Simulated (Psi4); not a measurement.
# OMP2/6-31G(d) (density fitting for correlation, spherical functions) run of C4H8 (cyclobutane)

Aim: the vertical ionisation energy of C4H8 (cyclobutane) at OMP2/6-31G* (density fitting for correlation, spherical functions), from 2 runs. The job is set up through a QCSchema input.

The results are computed with Psi4 1.11.

4 further runs of the same task are left out: 3 that didn't finish, 1 set aside as unsound or not needed.

## (1) The system as given

C4H8 has 12 atoms, charge 0, and is taken as a singlet. As SMILES, `C1CCC1`. The shape is that of a PBE0-D4/def2-TZVP optimisation.

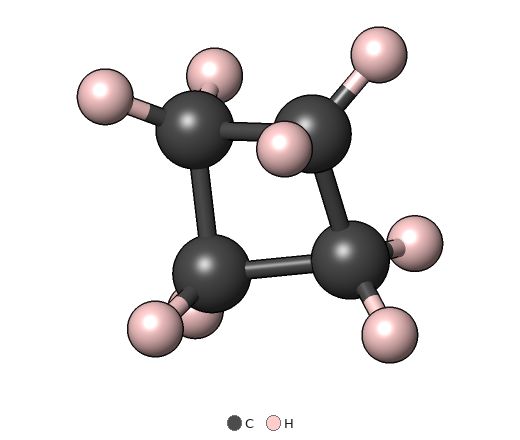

The structure, seen from a chosen angle (carbon dark grey, hydrogen pink).

## (2) A single-point energy at OMP2/6-31G(d) (density fitting for correlation, spherical functions)

c4h8.json reads:

```json
{
  "schema_name": "qcschema_input",
  "schema_version": 1,
  "molecule": {
    "schema_name": "qcschema_molecule",
    "schema_version": 2,
    "symbols": ["C", "C", "C", "C", "H", "H", "H", "H", "H", "H", "H", "H"],
    "geometry": [-1.73023324, 0.55898099, -0.89988758, -0.6748212, 0.65384524, 1.8126253, 1.9154264, -0.13322569, 0.73963881, 0.538194, -1.1143715, -1.63121159, -1.62157399, 2.40864492, -1.81111352, -3.6273293, -0.19936611, -1.17881116, -1.48570268, -0.84017224, 2.98482241, -0.79954312, 2.43604595, 2.84252604, 3.07779694, 1.51612727, 0.30235618, 3.05247461, -1.46775028, 1.82547544, 0.07804569, -3.11937091, -1.4545222, 1.42315274, -0.80370052, -3.46764744],
    "molecular_charge": 0,
    "molecular_multiplicity": 1,
    "fix_symmetry": "c1",
    "fix_com": true,
    "fix_orientation": true
  },
  "driver": "energy",
  "model": {
    "method": "omp2",
    "basis": "6-31G*"
  },
  "keywords": {
    "puream": true,
    "e_convergence": 1e-09,
    "d_convergence": 1e-08,
    "scf_type": "pk",
    "num_frozen_docc": 4
  }
}
```

Run with:

```bash
$ psi4 --qcschema c4h8.json -n 1 --memory 1600MB
```

stdout:

```text
Psi4 1.11 release

   => Loading Basis Set <=

    Name: 6-31G*
    Role: ORBITAL
    Keyword: BASIS

         ---------------------------------------------------------
                                   SCF
                              RHF Reference
                        1 Threads,   1525 MiB Core
         ---------------------------------------------------------

  ==> Geometry <==

    Molecular point group: c1
    Full point group: C1

    Geometry (in Bohr), charge = 0, multiplicity = 1:

       Center              X                  Y                   Z               Mass
    ------------   -----------------  -----------------  -----------------  -----------------
         C           -1.730233240000     0.558980990000    -0.899887580000    12.000000000000
         C           -0.674821200000     0.653845240000     1.812625300000    12.000000000000
         C            1.915426400000    -0.133225690000     0.739638810000    12.000000000000
         C            0.538194000000    -1.114371500000    -1.631211590000    12.000000000000
         H           -1.621573990000     2.408644920000    -1.811113520000     1.007825032230
         H           -3.627329300000    -0.199366110000    -1.178811160000     1.007825032230
         H           -1.485702680000    -0.840172240000     2.984822410000     1.007825032230
         H           -0.799543120000     2.436045950000     2.842526040000     1.007825032230
         H            3.077796940000     1.516127270000     0.302356180000     1.007825032230
         H            3.052474610000    -1.467750280000     1.825475440000     1.007825032230
         H            0.078045690000    -3.119370910000    -1.454522200000     1.007825032230
         H            1.423152740000    -0.803700520000    -3.467647440000     1.007825032230

  Running in c1 symmetry.

  Rotational constants: A =      0.36056  B =      0.36054  C =      0.21442 [cm^-1]
  Rotational constants: A =  10809.42961  B =  10808.67413  C =   6428.12454 [MHz]
  Nuclear repulsion =  127.612308243505936

  Charge       = 0
  Multiplicity = 1
  Electrons    = 32
  Nalpha       = 16
  Nbeta        = 16

  ==> Algorithm <==

  SCF Algorithm Type is PK.
  DIIS enabled.
  MOM disabled.
  Fractional occupation disabled.
  Guess Type is SAD.
  Energy threshold   = 1.00e-09
  Density threshold  = 1.00e-08
  Integral threshold = 1.00e-12

  ==> Primary Basis <==

  Basis Set: 6-31G*
    Blend: 6-31G*
    Number of shells: 40
    Number of basis functions: 72
    Number of Cartesian functions: 76
    Spherical Harmonics?: true
    Max angular momentum: 2

  ==> Integral Setup <==

  Using in-core PK algorithm.
   Calculation information:
      Number of atoms:                  12
      Number of AO shells:              40
      Number of primitives:             92
      Number of atomic orbitals:        76
      Number of basis functions:        72

      Integral cutoff                 1.00e-12
      Number of threads:                 1

  Performing in-core PK
  Using 6909012 doubles for integral storage.
  We computed 334208 shell quartets total.
  Whereas there are 336610 unique shell quartets.

  ==> DiskJK: Disk-Based J/K Matrices <==

    J tasked:                  Yes
    K tasked:                  Yes
    wK tasked:                  No
    Memory [MiB]:             1144
    Schwarz Cutoff:          1E-12

  Minimum eigenvalue in the overlap matrix is 3.6401170362E-03.
  Reciprocal condition number of the overlap matrix is 6.2054234049E-04.
    Using symmetric orthogonalization.

  ==> Pre-Iterations <==

  SCF Guess: Superposition of Atomic Densities via on-the-fly atomic UHF (no occupation information).

   -------------------------
    Irrep   Nso     Nmo
   -------------------------
     A         72      72
   -------------------------
    Total      72      72
   -------------------------

  ==> Iterations <==

                        Total Energy        Delta E     RMS |[F,P]|

   @RHF iter SAD:  -155.62744213947042   -1.55627e+02   0.00000e+00
   @RHF iter   1:  -156.00851105651162   -3.81069e-01   5.01326e-03 ADIIS/DIIS
   @RHF iter   2:  -156.08056046070277   -7.20494e-02   2.34322e-03 ADIIS/DIIS
   @RHF iter   3:  -156.09495812383278   -1.43977e-02   5.03665e-04 ADIIS/DIIS
   @RHF iter   4:  -156.09606354088072   -1.10542e-03   5.17477e-05 DIIS
   @RHF iter   5:  -156.09608157206409   -1.80312e-05   1.03367e-05 DIIS
   @RHF iter   6:  -156.09608220395410   -6.31890e-07   1.09585e-06 DIIS
   @RHF iter   7:  -156.09608221259714   -8.64304e-09   1.80241e-07 DIIS
   @RHF iter   8:  -156.09608221282099   -2.23849e-10   2.47971e-08 DIIS
   @RHF iter   9:  -156.09608221282517   -4.17799e-12   4.33365e-09 DIIS
  Energy and wave function converged.

  ==> Post-Iterations <==

    Orbital Energies [Eh]
    ---------------------

    Doubly Occupied:

       1A    -11.211926     2A    -11.211383     3A    -11.211381
       4A    -11.210838     5A     -1.126073     6A     -0.891030
       7A     -0.891025     8A     -0.747018     9A     -0.647383
      10A     -0.641081    11A     -0.533396    12A     -0.533387
      13A     -0.484041    14A     -0.448877    15A     -0.435032
      16A     -0.435030

    Virtual:

      17A      0.235733    18A      0.247921    19A      0.289193
      20A      0.289195    21A      0.331664    22A      0.351104
      23A      0.351111    24A      0.368857    25A      0.368861
      26A      0.387732    27A      0.433279    28A      0.501976
      29A      0.710545    30A      0.732745    31A      0.753197
      32A      0.753206    33A      0.756099    34A      0.896161
      35A      0.896165    36A      0.991279    37A      0.995286
      38A      1.006334    39A      1.035865    40A      1.035884
      41A      1.141302    42A      1.141315    43A      1.155404
      44A      1.167983    45A      1.228413    46A      1.228427
      47A      1.234194    48A      1.242329    49A      1.361870
      50A      1.557589    51A      1.557594    52A      1.669923
      53A      1.877780    54A      1.953774    55A      2.037038
      56A      2.173090    57A      2.173112    58A      2.313656
      59A      2.313666    60A      2.355008    61A      2.385084
      62A      2.429285    63A      2.439245    64A      2.439256
      65A      2.673517    66A      2.673527    67A      2.762231
      68A      2.879072    69A      2.879075    70A      2.893123
      71A      2.949183    72A      3.200917

    Final Occupation by Irrep:
              A
    DOCC [    16 ]
    NA   [    16 ]
    NB   [    16 ]

  @RHF Final Energy:  -156.09608221282517

   => Energetics <=

    Nuclear Repulsion Energy =            127.6123082435059359
    One-Electron Energy =                -462.0989804169859099
    Two-Electron Energy =                 178.3905899606548076
    Total Energy =                       -156.0960822128251664

Computation Completed

Properties will be evaluated at   0.000000,   0.000000,   0.000000 [a0]

Properties computed using the SCF density matrix

 Multipole Moments:

 ------------------------------------------------------------------------------------
     Multipole            Electronic (a.u.)      Nuclear  (a.u.)        Total (a.u.)
 ------------------------------------------------------------------------------------

 L = 1.  Multiply by 2.5417464519 to convert [e a0] to [Debye]
 Dipole X            :         -0.3887242            0.3887167           -0.0000076
 Dipole Y            :          0.2781809           -0.2781677            0.0000133
 Dipole Z            :         -0.1701202            0.1700754           -0.0000448
 Magnitude           :                                                    0.0000473

 ------------------------------------------------------------------------------------

	total time  =          2 seconds =       0.03 minutes
  Constructing Basis Sets for DFOCC...

   => Loading Basis Set <=

    Name: (6-31G* AUX)
    Role: JKFIT
    Keyword: DF_BASIS_SCF

   => Loading Basis Set <=

    Name: (6-31G* AUX)
    Role: RIFIT
    Keyword: DF_BASIS_CC

  Module DFOCC Options:
  ----------------------------------------------------------------------------
  ACTIVE                        => (empty)
  BASIS_RELATIVISTIC            => (empty)
  BENCH                         => (empty)
  CC_DIIS_MAX_VECS              => (empty)
  CC_DIIS_MIN_VECS              => (empty)
  CC_LAMBDA                     => (empty)
  CC_MAXITER                    => (empty)
  CC_TYPE                       => (empty)
  CHOLESKY                      => FALSE           !
  CHOLESKY_TOLERANCE            => (empty)
  CI_TYPE                       => (empty)
  COMPUT_S2                     => (empty)
  CUBEPROP_BASIS_FUNCTIONS      => (empty)
  CUBEPROP_FILEPATH             => (empty)
  CUBEPROP_ISOCONTOUR_THRESHOLD => (empty)
  CUBEPROP_ORBITALS             => (empty)
  CUBEPROP_TASKS                => (empty)
  CUBIC_BASIS_TOLERANCE         => (empty)
  CUBIC_BLOCK_MAX_POINTS        => (empty)
  CUBIC_GRID_OVERAGE            => (empty)
  CUBIC_GRID_SPACING            => (empty)
  CUTOFF                        => (empty)
  DDX                           => (empty)
  DEBUG                         => (empty)
  DERTYPE                       => (empty)
  DF_BASIS_CC                   => (empty)
  DIE_IF_NOT_CONVERGED          => (empty)
  DKH_ORDER                     => (empty)
  DOCC                          => (empty)
  DO_DIIS                       => (empty)
  DO_LEVEL_SHIFT                => (empty)
  DO_SCS                        => FALSE           !
  DO_SOS                        => FALSE           !
  E3_SCALE                      => (empty)
  EKT_IP                        => (empty)
  EXTERNAL_POTENTIAL_SYMMETRY   => (empty)
  E_CONVERGENCE                 => 1e-09           !
  FREEZE_CORE                   => (empty)
  FREEZE_CORE_POLICY            => (empty)
  FROZEN_DOCC                   => (empty)
  FROZEN_UOCC                   => (empty)
  HESS_TYPE                     => (empty)
  INTEGRAL_CUTOFF               => (empty)
  INTEGRAL_PACKAGE              => (empty)
  LEVEL_SHIFT                   => (empty)
  LINEQ_SOLVER                  => (empty)
  LITERAL_CFOUR                 => (empty)
  LS_THC_BASIS_TOLERANCE        => (empty)
  LS_THC_DF                     => (empty)
  LS_THC_PRUNING_SCHEME         => (empty)
  LS_THC_RADIAL_POINTS          => (empty)
  LS_THC_SPHERICAL_POINTS       => (empty)
  LS_THC_S_EPSILON              => (empty)
  LS_THC_WEIGHTS_TOLERANCE      => (empty)
  MAT_NUM_COLUMN_PRINT          => (empty)
  MAX_MOGRAD_CONVERGENCE        => (empty)
  MAX_RADIAL_MOMENT             => (empty)
  MBIS_D_CONVERGENCE            => (empty)
  MBIS_MAXITER                  => (empty)
  MBIS_PRUNING_SCHEME           => (empty)
  MBIS_RADIAL_POINTS            => (empty)
  MBIS_SPHERICAL_POINTS         => (empty)
  MOLDEN_WITH_VIRTUAL           => (empty)
  MOLDEN_WRITE                  => (empty)
  MO_DIIS_NUM_VECS              => (empty)
  MO_MAXITER                    => (empty)
  MO_STEP_MAX                   => (empty)
  MP2_AMP_TYPE                  => (empty)
  MP2_OS_SCALE                  => (empty)
  MP2_SOS_SCALE                 => (empty)
  MP2_SOS_SCALE2                => (empty)
  MP2_SS_SCALE                  => (empty)
  MP2_TYPE                      => (empty)
  MP_TYPE                       => (empty)
  NAT_ORBS                      => FALSE           !
  NUM_FROZEN_DOCC               => 4               !
  NUM_FROZEN_UOCC               => (empty)
  NUM_GPUS                      => (empty)
  OCC_ORBS_PRINT                => (empty)
  OEPROP                        => (empty)
  OO_SCALE                      => (empty)
  OPT_METHOD                    => (empty)
  ORBITAL_OPTIMIZER_PACKAGE     => (empty)
  ORB_OPT                       => TRUE            !
  ORB_RESP_SOLVER               => (empty)
  ORTH_TYPE                     => (empty)
  PARENT_SYMMETRY               => (empty)
  PCG_BETA_TYPE                 => (empty)
  PCG_CONVERGENCE               => (empty)
  PCG_MAXITER                   => (empty)
  PCM                           => (empty)
  PE                            => (empty)
  PPL_TYPE                      => (empty)
  PRINT                         => (empty)
  PRINT_NOONS                   => (empty)
  PROPERTIES                    => (empty)
  PROPERTIES_ORIGIN             => (empty)
  PUREAM                        => TRUE            !
  QCHF                          => (empty)
  QC_MODULE                     => (empty)
  RAS1                          => (empty)
  RAS2                          => (empty)
  RAS3                          => (empty)
  RAS4                          => (empty)
  READ_SCF_3INDEX               => (empty)
  REGULARIZATION                => (empty)
  REG_PARAM                     => (empty)
  RELATIVISTIC                  => (empty)
  REMP_A                        => (empty)
  RESTRICTED_DOCC               => (empty)
  RESTRICTED_UOCC               => (empty)
  RMS_MOGRAD_CONVERGENCE        => (empty)
  R_CONVERGENCE                 => (empty)
  SCF_TYPE                      => PK              !
  SCREENING                     => (empty)
  SCS_TYPE                      => (empty)
  SOCC                          => (empty)
  SOS_TYPE                      => (empty)
  TRIPLES_IABC_TYPE             => (empty)
  WFN                           => (empty)
  WFN_TYPE                      => DF-OMP2         !
  WRITER_FILE_LABEL             => (empty)
  ZORA_BASIS_TOLERANCE          => (empty)
  ZORA_NR_DEBUG                 => (empty)
  ZORA_PRUNING_SCHEME           => (empty)
  ZORA_RADIAL_POINTS            => (empty)
  ZORA_SPHERICAL_POINTS         => (empty)

	Warning: cc_lambda option is changed to TRUE
	For this residual convergence, default PCG convergence is:     1.00e-07
	For this energy convergence, default RMS orbital gradient is:     3.16e-07
	For this energy convergence, default MAX orbital gradient is:     2.00e-06

 ==============================================================================
 ==============================================================================
 ==============================================================================

                      DF-OMP2 (DF-OO-MP2)

 ==============================================================================
 ==============================================================================
 ==============================================================================

	MO Hessian type is changed to 'HF'
	MO spaces...

	 FC   OCC   VIR   FV
	----------------------
	  4   12    56    0
	Number of basis functions in the DF-HF basis: 464
	Number of basis functions in the DF-CC basis: 336

	Minimum required memory for amplitudes:     10.34 MB

	Computing DF-MP2 energy using SCF MOs (Canonical DF-MP2)...
	=======================================================================
	Nuclear Repulsion Energy (a.u.)    :   127.61230824350594
	DF-HF Energy (a.u.)                :  -156.09608221282517
	REF Energy (a.u.)                  :  -156.09608221282517
	DF-MP2 Correlation Energy (a.u.)   :    -0.51607490139265
	DF-MP2 Total Energy (a.u.)         :  -156.61215711421781
	=======================================================================

	Number of independent-pairs: 944

 ==============================================================================
 ================ Performing DF-OMP2 iterations... ============================
 ==============================================================================
	            Minimizing DF-MP2-L Functional
	            ------------------------------
 Iter       E_total           DE           RMS MO Grad      MAX MO Grad      RMS T2
 ----    ---------------    ----------     -----------      -----------     ----------
	successfully fired up coupled DIIS...
   1     -156.6161412269     -3.99e-03       2.07e-04         2.66e-03        9.33e-06
   2     -156.6161724264     -3.12e-05       1.47e-04         2.28e-03        5.68e-07
   3     -156.6161931360     -2.07e-05       1.25e-04         1.92e-03        1.30e-07
   4     -156.6162455122     -5.24e-05       4.77e-05         9.49e-04        1.62e-07
   5     -156.6162517281     -6.22e-06       2.95e-05         6.36e-04        3.95e-08
   6     -156.6162540670     -2.34e-06       1.52e-05         3.97e-04        3.32e-08
   7     -156.6162545074     -4.40e-07       1.20e-05         3.09e-04        1.94e-08
   8     -156.6162551123     -6.05e-07       4.16e-06         9.49e-05        1.12e-08
   9     -156.6162551497     -3.73e-08       3.01e-06         5.44e-05        3.56e-09
  10     -156.6162551775     -2.78e-08       8.44e-07         1.18e-05        3.37e-09
  11     -156.6162551787     -1.25e-09       6.26e-07         1.14e-05        6.70e-10
  12     -156.6162551797     -9.81e-10       3.09e-07         7.30e-06        1.25e-09
  13     -156.6162551799     -2.01e-10       2.01e-07         4.25e-06        2.89e-10
  14     -156.6162551801     -1.31e-10       6.75e-08         8.71e-07        1.26e-10
  15     -156.6162551801     -6.11e-12       4.78e-08         7.25e-07        5.44e-11
  16     -156.6162551801     -2.25e-12       3.48e-08         5.57e-07        3.15e-11
  17     -156.6162551801     -3.01e-12       2.00e-08         3.70e-07        2.84e-11
  18     -156.6162551801     -1.42e-12       9.89e-09         1.72e-07        1.53e-11
  19     -156.6162551801     -1.99e-13       4.95e-09         6.93e-08        1.45e-11

 ==============================================================================
 ======================== DF-OMP2 ITERATIONS ARE CONVERGED ====================
 ==============================================================================

	Computing MP2 energy using optimized MOs...
	=======================================================================
	Nuclear Repulsion Energy (a.u.)    :   127.61230824350594
	DF-HF Energy (a.u.)                :  -156.09608221282517
	REF Energy (a.u.)                  :  -156.09206676084085
	DF-MP2 Correlation Energy (a.u.)   :    -0.52017296724020
	DF-MP2 Total Energy (a.u.)         :  -156.61625518006537
	=======================================================================

	=======================================================================
	================ DF-OMP2 FINAL RESULTS ================================
	=======================================================================
	Nuclear Repulsion Energy (a.u.)    :   127.61230824350594
	DF-HF Energy (a.u.)                :  -156.09608221282517
	REF Energy (a.u.)                  :  -156.09206676084085
	DF-OMP2 Correlation Energy (a.u.)  :    -0.52017296724395
	Edfomp2 - Eref (a.u.)              :    -0.52418841922827
	DF-OMP2 Total Energy (a.u.)        :  -156.61625518006912
	=======================================================================

	total time  =         11 seconds =       0.18 minutes

    Psi4 run time: 0:00:13.14
```

The result, in JSON:

```text
{
 "driver": "energy",
 "model": {
  "method": "omp2",
  "basis": "6-31G*"
 },
 "success": true,
 "return_result": -156.61625518006912,
 "properties": {
  "calcinfo_nbasis": 72,
  "calcinfo_nmo": 72,
  "calcinfo_nalpha": 16,
  "calcinfo_nbeta": 16,
  "calcinfo_natom": 12,
  "nuclear_repulsion_energy": 127.61230824350594,
  "return_energy": -156.61625518006912,
  "scf_one_electron_energy": -462.0989804169859,
  "scf_two_electron_energy": 178.3905899606548,
  "scf_dipole_moment": [-7.577783249390624e-06, 1.3254731440759393e-05, -4.476365377456548e-05],
  "scf_total_energy": -156.09608221282517,
  "scf_iterations": 9,
  "mp2_singles_energy": 0.0,
  "mp2_doubles_energy": -0.5160749013926538,
  "mp2_correlation_energy": -0.516074901392642,
  "mp2_total_energy": -156.6121571142178
 }
}
```

Run time: 15 s. Hardware: 1 thread of Intel Xeon Platinum 8259CL at 2.50GHz (Skylake/Cascade Lake), shared host; peak memory 0.28 GiB.

[end of part 1 of 2]
